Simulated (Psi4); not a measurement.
## BNH6: frequency calculation (part 3 of 3)

Continued. System: BNH6. Method: HF/6-311G*, UHF (Psi4 1.11). The geometry comes from this level: PBE0-D4/def2-TZVP.

Geometry of the input (Å):
```
B  -0.1913  0.2508  -0.7754
N  0.2065  -0.2551  0.7317
H  -0.0782  -0.7284  -1.4810
H  -1.3326  0.6497  -0.6872
H  0.6044  1.1266  -1.0384
H  0.1408  0.5070  1.3987
H  1.1566  -0.6113  0.7553
H  -0.4140  -0.9965  1.0405
```

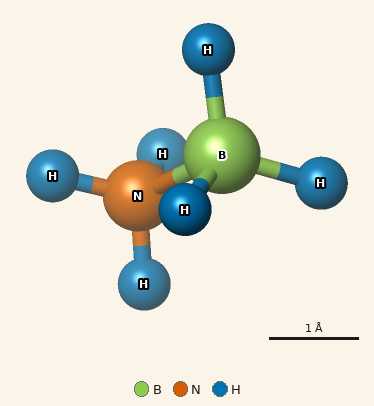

*The input geometry (ball-and-stick view, seen at a tilt).*

## Log, continued
```
    1     0.00225361286452    -0.00161130923599     0.00265087562676    -0.00432786915751     0.00785192247042
    2    -0.00598500703857     0.01027111942443    -0.02095352507944     0.00235781746677    -0.00135774407985
    3    -0.00326109999445     0.00315682916866    -0.01233949450510    -0.00105950436874    -0.00068376266213
    4    -0.08433384780989     0.01472822737655     0.02362846810007    -0.39742619526023     0.12131951434216
    5     0.00977325882341    -0.27459235175035    -0.20208504392509     0.11510006463258    -0.12836236583618
    6     0.01694031259996    -0.17482865874149    -0.22773073864365     0.00070847149398    -0.00604927426045
    7     0.00028944317538     0.00063329002113    -0.00188122974170     0.00034102852104    -0.00072041820787
    8     0.00068349898954     0.00030879264921     0.00312197937614    -0.00079730373618    -0.00021572245507
    9    -0.00181015610418     0.00284577456595    -0.00535102428240     0.00086402575989    -0.00061125135734
   10    -0.00065979612278    -0.00011156057878     0.00015700976287     0.00125578305096     0.00014752907835
   11    -0.00013159436080    -0.00040935553295     0.00029445845921     0.00021262524216     0.00019285800207
   12     0.00078532309321    -0.00021427866359     0.00243610045568    -0.00161497270772     0.00225861265699
   13    -0.00062816779469    -0.00016100119721     0.00082071045330     0.00044817828916    -0.00081099756361
   14     0.00007545466313    -0.00037071565130     0.00041983902618    -0.00046088725824    -0.00037201833486
   15     0.00048774278428    -0.00027463451836     0.00237506820212     0.00081665523845    -0.00098104293807
   16     0.07736244819102    -0.01774675938343    -0.02157961703600     0.00183065303396     0.03442858608732
   17    -0.01774675938343     0.29759624250250     0.20019408625490    -0.00061860377814    -0.01020984959883
   18    -0.02157961703600     0.20019408625490     0.22838770321617    -0.00052519180564     0.00475034608600
   19     0.00183065303396    -0.00061860377814    -0.00052519180564     0.42066120521240    -0.12758086288270
   20     0.03442858608732    -0.01020984959883     0.00475034608600    -0.12758086288270     0.12330271407679
   21     0.03149344161414    -0.00829889040573     0.00094200426751     0.00316763417743     0.00305215380752
   22     0.00388565446427     0.00488771677681    -0.00327102536195    -0.02278278368896    -0.03463527332907
   23    -0.02109743778148    -0.02259388203911     0.01425785981050     0.01178715032335     0.01702212822119
   24    -0.02305594695720    -0.02258022766104     0.01128038127933    -0.00235711779529    -0.00173578133296

                21                  22                  23                  24

    1    -0.02413758550429     0.00707635913892    -0.00493240409004     0.01756802173416
    2     0.00782959932653     0.00494879591215    -0.00454900495331     0.01810285466610
    3     0.00587445291906     0.00040450718769     0.00251113068683    -0.00233979639283
    4    -0.02538581505499    -0.21092212324633    -0.16509633092046     0.08814352847518
    5     0.00357906569096    -0.15393314094437    -0.27583813785781     0.08859154870236
    6    -0.06072404698139     0.06873592945272     0.07095838282646    -0.09984109114391
    7     0.00132559455710    -0.00056083703272     0.00026637691054     0.00005147766765
    8    -0.00126768139548     0.00008002938053     0.00029218156752    -0.00177829128526
    9     0.00125089745448     0.00016235694094    -0.00099872557393     0.00163503701939
   10    -0.00134953167116    -0.00047898945693     0.00037076225298    -0.00037841728744
   11     0.00216343299038     0.00006249995437     0.00010435817466    -0.00134934391135
   12    -0.00620157190550     0.00036594518714    -0.00134998501125     0.00175096893183
   13     0.00150816838052     0.00050877055427     0.00107676455519    -0.00230780564546
   14    -0.00074866407106     0.00096425349523     0.00064978390793     0.00175725130253
   15     0.00129073796858    -0.00211206670756     0.00193836368762    -0.00591185997253
   16     0.03149344161414     0.00388565446427    -0.02109743778148    -0.02305594695720
   17    -0.00829889040573     0.00488771677681    -0.02259388203911    -0.02258022766104
   18     0.00094200426751    -0.00327102536195     0.01425785981050     0.01128038127933
   19     0.00316763417743    -0.02278278368896     0.01178715032335    -0.00235711779529
   20     0.00305215380752    -0.03463527332907     0.01702212822119    -0.00173578133296
   21     0.05924297747658     0.01337809349742    -0.00630901594618    -0.00167545120213
   22     0.01337809349742     0.22327394927676     0.17762511874620    -0.07766374019737
   23    -0.00630901594618     0.17762511874620     0.28491257297414    -0.08100801048446
   24    -0.00167545120213    -0.07766374019737    -0.08100801048446     0.09510181149143

	total time  =         10 seconds =       0.17 minutes

  ==> Harmonic Vibrational Analysis <==

  non-mass-weighted Hessian:       Symmetric? True   Hermitian? True   Lin Dep Dim?  0 (0)
  projection of translations (True) and rotations (True) removed 6 degrees of freedom (6)
  total projector:                 Symmetric? True   Hermitian? True   Lin Dep Dim?  6 (6)
  mass-weighted Hessian:           Symmetric? True   Hermitian? True   Lin Dep Dim?  0 (0)
  pre-proj  low-frequency mode:    0.0000i [cm^-1]
  pre-proj  low-frequency mode:    0.0014  [cm^-1]
  pre-proj  low-frequency mode:    0.0057  [cm^-1]
  pre-proj  low-frequency mode:   42.5104  [cm^-1]
  pre-proj  low-frequency mode:   42.6151  [cm^-1]
  pre-proj  low-frequency mode:  149.6691  [cm^-1]
  pre-proj  all modes:['0.0046i' '0.0014' '0.0057' '42.5104' '42.6151' '149.6691' '498.8622'
 '700.1588' '780.6027' '780.6496' '1186.6867' '1186.7149' '1274.1553'
 '1274.2042' '1278.0126' '1559.1008' '1876.1292' '1876.2368' '2494.1249'
 '2522.8355' '2523.1249' '3553.1157' '3650.2321' '3650.6860']
  projected mass-weighted Hessian: Symmetric? True   Hermitian? True   Lin Dep Dim?  6 (6)
  post-proj low-frequency mode:    0.0000i [cm^-1] (TR)
  post-proj low-frequency mode:    0.0000i [cm^-1] (TR)
  post-proj low-frequency mode:    0.0000  [cm^-1] (TR)
  post-proj low-frequency mode:    0.0000  [cm^-1] (TR)
  post-proj low-frequency mode:    0.0001  [cm^-1] (TR)
  post-proj low-frequency mode:    0.0001  [cm^-1] (TR)
  post-proj  all modes:['0.0000i' '0.0000i' '0.0000' '0.0000' '0.0001' '0.0001' '446.1367'
 '700.1588' '779.4016' '779.4462' '1186.3441' '1186.3720' '1274.1548'
 '1274.2036' '1278.0126' '1559.1008' '1876.1290' '1876.2367' '2494.1249'
 '2522.8353' '2523.1247' '3553.1157' '3650.2321' '3650.6860']

  Vibration                       7                   8                   9
  Freq [cm^-1]                 446.1367            700.1588            779.4016
  Irrep                           A                   A                   A
  Reduced mass [u]              1.0078              4.6511              1.0447
  Force const [mDyne/A]         0.1182              1.3434              0.3739
  Turning point v=0 [a0]        0.5175              0.1923              0.3845
  RMS dev v=0 [a0 u^1/2]        0.3673              0.2932              0.2779
  Char temp [K]                641.8914           1007.3727           1121.3853
  ----------------------------------------------------------------------------------
      1   B               -0.00  0.00 -0.00    0.11 -0.14  0.42    0.00  0.04  0.01
      2   N                0.00 -0.00  0.00   -0.08  0.11 -0.32    0.00  0.03  0.01
      3   H                0.35  0.09 -0.06    0.07 -0.07  0.28    0.10 -0.27  0.43
      4   H               -0.12 -0.33 -0.08    0.09 -0.10  0.26   -0.06 -0.12 -0.18
      5   H               -0.23  0.25  0.14    0.05 -0.10  0.27   -0.07 -0.03 -0.39
      6   H                0.43  0.11 -0.08   -0.09  0.12 -0.34    0.10 -0.32  0.42
      7   H               -0.15 -0.41 -0.10   -0.08  0.11 -0.34   -0.06 -0.14 -0.19
      8   H               -0.28  0.31  0.18   -0.10  0.11 -0.34   -0.09 -0.06 -0.40

  Vibration                       10                  11                  12
  Freq [cm^-1]                 779.4462           1186.3441           1186.3720
  Irrep                           A                   A                   A
  Reduced mass [u]              1.0447              1.3399              1.3399
  Force const [mDyne/A]         0.3740              1.1111              1.1112
  Turning point v=0 [a0]        0.3845              0.2752              0.2752
  RMS dev v=0 [a0 u^1/2]        0.2779              0.2253              0.2253
  Char temp [K]               1121.4496           1706.8850           1706.9252
  ----------------------------------------------------------------------------------
      1   B                0.04 -0.00 -0.01   -0.02  0.12  0.04    0.13  0.03 -0.02
      2   N                0.03 -0.00 -0.01    0.01 -0.10 -0.04   -0.11 -0.02  0.02
      3   H               -0.20  0.03 -0.08    0.14 -0.20  0.51   -0.12 -0.02  0.00
      4   H                0.00 -0.17  0.49   -0.09 -0.02 -0.27    0.08 -0.20  0.45
      5   H               -0.23  0.14 -0.30   -0.02  0.01 -0.32   -0.18  0.17 -0.41
      6   H               -0.22  0.03 -0.07   -0.14  0.25 -0.46    0.15  0.03 -0.01
      7   H               -0.04 -0.17  0.51    0.07  0.06  0.27   -0.02  0.19 -0.44
      8   H               -0.27  0.13 -0.30    0.03  0.03  0.31    0.22 -0.14  0.39

  Vibration                       13                  14                  15
  Freq [cm^-1]                1274.1548           1274.2036           1278.0126
  Irrep                           A                   A                   A
  Reduced mass [u]              1.0646              1.0647              1.1508
  Force const [mDyne/A]         1.0183              1.0185              1.1074
  Turning point v=0 [a0]        0.2979              0.2979              0.2861
  RMS dev v=0 [a0 u^1/2]        0.2174              0.2174              0.2170
  Char temp [K]               1833.2250           1833.2952           1838.7755
  ----------------------------------------------------------------------------------
      1   B                0.05 -0.05 -0.03   -0.06 -0.05 -0.00   -0.03  0.04 -0.11
      2   N                0.00 -0.00 -0.00   -0.00 -0.00 -0.00   -0.01  0.01 -0.02
      3   H               -0.28 -0.27  0.24    0.67  0.05 -0.02    0.16 -0.33  0.44
      4   H                0.18  0.39 -0.17    0.19  0.57  0.29   -0.03 -0.12  0.56
      5   H               -0.47  0.51  0.29   -0.16 -0.01 -0.26    0.27 -0.05  0.50
      6   H                0.01  0.00 -0.01   -0.01 -0.00 -0.00   -0.00  0.00 -0.02
      7   H                0.00 -0.01  0.00   -0.01 -0.01 -0.00   -0.01  0.01 -0.02
      8   H                0.01 -0.01 -0.01   -0.00 -0.00  0.00   -0.00  0.01 -0.02

  Vibration                       16                  17                  18
  Freq [cm^-1]                1559.1008           1876.1290           1876.2367
  Irrep                           A                   A                   A
  Reduced mass [u]              1.1915              1.0553              1.0553
  Force const [mDyne/A]         1.7064              2.1885              2.1887
  Turning point v=0 [a0]        0.2546              0.2466              0.2466
  RMS dev v=0 [a0 u^1/2]        0.1965              0.1791              0.1791
  Char temp [K]               2243.1990           2699.3319           2699.4869
  ----------------------------------------------------------------------------------
      1   B                0.00 -0.00  0.00   -0.01  0.00  0.00   -0.00 -0.01 -0.00
      2   N               -0.03  0.04 -0.11   -0.06  0.01  0.02   -0.02 -0.06 -0.01
      3   H                0.00  0.00  0.01    0.01  0.00  0.00    0.00  0.00 -0.01
      4   H                0.00 -0.00  0.00   -0.00  0.00 -0.00    0.00  0.01  0.00
      5   H               -0.00 -0.00  0.00    0.01 -0.01 -0.00   -0.00  0.00  0.01
      6   H                0.16 -0.37  0.41    0.59  0.26 -0.21    0.41 -0.12  0.12
      7   H               -0.07 -0.11  0.56   -0.06 -0.02  0.32    0.26  0.69  0.15
      8   H                0.29 -0.02  0.49    0.29 -0.44 -0.39   -0.40  0.26 -0.07

  Vibration                       19                  20                  21
  Freq [cm^-1]                2494.1249           2522.8353           2523.1247
  Irrep                           A                   A                   A
  Reduced mass [u]              1.0223              1.1162              1.1162
  Force const [mDyne/A]         3.7467              4.1857              4.1867
  Turning point v=0 [a0]        0.2173              0.2068              0.2068
  RMS dev v=0 [a0 u^1/2]        0.1554              0.1545              0.1545
  Char temp [K]               3588.4904           3629.7983           3630.2146
  ----------------------------------------------------------------------------------
      1   B               -0.01  0.01 -0.03   -0.06  0.08  0.04   -0.08 -0.06  0.00
      2   N               -0.00  0.00 -0.00    0.00 -0.00 -0.00    0.00  0.00  0.00
      3   H               -0.05  0.47  0.34    0.06 -0.58 -0.43   -0.04  0.28  0.21
      4   H                0.54 -0.19 -0.04    0.64 -0.22 -0.04    0.42 -0.16 -0.03
      5   H               -0.37 -0.41  0.13   -0.04 -0.03  0.02    0.53  0.59 -0.19
      6   H               -0.00 -0.00 -0.01   -0.00  0.01 -0.00   -0.00 -0.01  0.00
      7   H               -0.00  0.00 -0.01   -0.00  0.00  0.01   -0.00 -0.00  0.00
      8   H                0.00  0.00 -0.01   -0.00  0.00  0.00   -0.01 -0.00 -0.00

  Vibration                       22                  23                  24
  Freq [cm^-1]                3553.1157           3650.2321           3650.6860
  Irrep                           A                   A                   A
  Reduced mass [u]              1.0287              1.0928              1.0928
  Force const [mDyne/A]         7.6517              8.5786              8.5808
  Turning point v=0 [a0]        0.1815              0.1737              0.1737
  RMS dev v=0 [a0 u^1/2]        0.1302              0.1284              0.1284
  Char temp [K]               5112.1424           5251.8712           5252.5243
  ----------------------------------------------------------------------------------
      1   B               -0.00  0.00 -0.00   -0.00  0.00  0.00   -0.00 -0.00 -0.00
      2   N               -0.01  0.01 -0.04   -0.08  0.01  0.02   -0.01 -0.08 -0.02
      3   H                0.00  0.00  0.00    0.00 -0.00 -0.00   -0.00  0.01  0.00
      4   H                0.00 -0.00  0.00    0.01 -0.00 -0.00   -0.00  0.00  0.00
      5   H               -0.00 -0.00  0.00    0.00  0.00 -0.00    0.00  0.00  0.00
      6   H               -0.04  0.45  0.36    0.01 -0.21 -0.18   -0.05  0.58  0.50
      7   H                0.54 -0.20 -0.01    0.75 -0.28  0.01   -0.14  0.04 -0.01
      8   H               -0.36 -0.42  0.16    0.32  0.39 -0.15    0.38  0.45 -0.19

  ==> Thermochemistry Components <==

  Entropy, S
    Electronic S                             0.000 [cal/(mol K)]        0.000 [J/(mol K)]       0.00000000 [mEh/K] (multiplicity = 1)
    Translational S                         36.233 [cal/(mol K)]      151.597 [J/(mol K)]       0.05774036 [mEh/K] (mol. weight = 31.0593 [u], P = 101325.00 [Pa])
    Rotational S                            17.958 [cal/(mol K)]       75.137 [J/(mol K)]       0.02861820 [mEh/K] (symmetry no. = 3)
    Vibrational S                            1.755 [cal/(mol K)]        7.344 [J/(mol K)]       0.00279730 [mEh/K]
  Total S                                   55.946 [cal/(mol K)]      234.079 [J/(mol K)]       0.08915586 [mEh/K]
  Correction S                               0.000 [cal/(mol K)]        0.000 [J/(mol K)]       0.00000000 [mEh/K]

  Constant volume heat capacity, Cv
    Electronic Cv                            0.000 [cal/(mol K)]        0.000 [J/(mol K)]       0.00000000 [mEh/K]
    Translational Cv                         2.981 [cal/(mol K)]       12.472 [J/(mol K)]       0.00475022 [mEh/K]
    Rotational Cv                            2.981 [cal/(mol K)]       12.472 [J/(mol K)]       0.00475022 [mEh/K]
    Vibrational Cv                           4.582 [cal/(mol K)]       19.171 [J/(mol K)]       0.00730182 [mEh/K]
  Total Cv                                  10.544 [cal/(mol K)]       44.114 [J/(mol K)]       0.01680225 [mEh/K]
  Correction Cv                              0.000 [cal/(mol K)]        0.000 [J/(mol K)]       0.00000000 [mEh/K]

  Constant pressure heat capacity, Cp
    Electronic Cp                            0.000 [cal/(mol K)]        0.000 [J/(mol K)]       0.00000000 [mEh/K]
    Translational Cp                         4.968 [cal/(mol K)]       20.786 [J/(mol K)]       0.00791703 [mEh/K]
    Rotational Cp                            2.981 [cal/(mol K)]       12.472 [J/(mol K)]       0.00475022 [mEh/K]
    Vibrational Cp                           4.582 [cal/(mol K)]       19.171 [J/(mol K)]       0.00730182 [mEh/K]
  Total Cp                                  12.531 [cal/(mol K)]       52.429 [J/(mol K)]       0.01996906 [mEh/K]
  Correction Cp                              0.000 [cal/(mol K)]        0.000 [J/(mol K)]       0.00000000 [mEh/K]

  ==> Thermochemistry Energy Analysis <==

  Raw electronic energy, E_e
  Total E_e, Electronic energy at well bottom                                           -82.63146946 [Eh]

  Zero-point vibrational energy, ZPVE = Sum_i omega_i / 2,  E_0 = E_e + ZPVE
    Vibrational ZPVE                        46.618 [kcal/mol]      195.050 [kJ/mol]       0.07429063 [Eh]       16304.908 [cm^-1]
  Correction ZPVE to E_e                    46.618 [kcal/mol]      195.050 [kJ/mol]       0.07429063 [Eh]       16304.908 [cm^-1]
  Total E_0, Enthalpy at 0 [K]                                                          -82.55717883 [Eh]
  *** Absolute enthalpy, not an enthalpy of formation ***

  Thermal (internal) energy, E (includes ZPVE and finite-temperature corrections)
    Electronic contrib to E beyond E_e       0.000 [kcal/mol]        0.000 [kJ/mol]       0.00000000 [Eh]
    Translational contrib to E               0.889 [kcal/mol]        3.718 [kJ/mol]       0.00141628 [Eh]
    Rotational contrib to E                  0.889 [kcal/mol]        3.718 [kJ/mol]       0.00141628 [Eh]
    Vibrational contrib to E                47.012 [kcal/mol]      196.697 [kJ/mol]       0.07491795 [Eh]
  Correction E                              48.789 [kcal/mol]      204.134 [kJ/mol]       0.07775050 [Eh]
  Total E, Thermal (internal) energy at  298.15 [K]                                     -82.55371896 [Eh]

  Enthalpy, H_trans = E_trans + k_B * T = E_trans + P * V
    Electronic contrib to H beyond E_e       0.000 [kcal/mol]        0.000 [kJ/mol]       0.00000000 [Eh]
    Translational contrib to H               1.481 [kcal/mol]        6.197 [kJ/mol]       0.00236046 [Eh]
    Rotational contrib to H                  0.889 [kcal/mol]        3.718 [kJ/mol]       0.00141628 [Eh]
    Vibrational contrib to H                47.012 [kcal/mol]      196.697 [kJ/mol]       0.07491795 [Eh]
  Correction H                              49.382 [kcal/mol]      206.613 [kJ/mol]       0.07869469 [Eh]
  Total H, Enthalpy at  298.15 [K]                                                      -82.55277477 [Eh]
  *** Absolute enthalpy, not an enthalpy of formation ***

  Gibbs free energy, G = H - T * S
    Electronic contrib to G beyond E_e       0.000 [kcal/mol]        0.000 [kJ/mol]       0.00000000 [Eh]
    Translational contrib to G              -9.322 [kcal/mol]      -39.001 [kJ/mol]      -0.01485483 [Eh]
    Rotational contrib to G                 -4.466 [kcal/mol]      -18.684 [kJ/mol]      -0.00711624 [Eh]
    Vibrational contrib to G                46.488 [kcal/mol]      194.507 [kJ/mol]       0.07408393 [Eh]
  Correction G                              32.701 [kcal/mol]      136.822 [kJ/mol]       0.05211287 [Eh]
  Total G, Gibbs energy at  298.15 [K]                                                  -82.57935659 [Eh]
  *** Absolute Gibbs energy, not a free energy of formation ***

    Psi4 run time: 0:00:11.48
```

## Key numbers

| quantity | value |
| --- | --- |
| outcome | converged |
| total energy | −82.631469 hartree |
| basis functions | 54 |
| HOMO | −11.21 eV |
| LUMO | 3.01 eV |
| zero-point energy | 0.074291 hartree |
| dipole moment | 5.71 D |
| wavenumbers, lowest and highest | 446 and 3651 cm⁻¹ |
| hardware | 1 thread of Intel Xeon (Granite Rapids), 192 GiB of memory available, shared host |
| wall time | 13 s |
| peak memory | 0.26 GiB |

## Remarks

Also noted for this run: frequencies away from a stationary point.
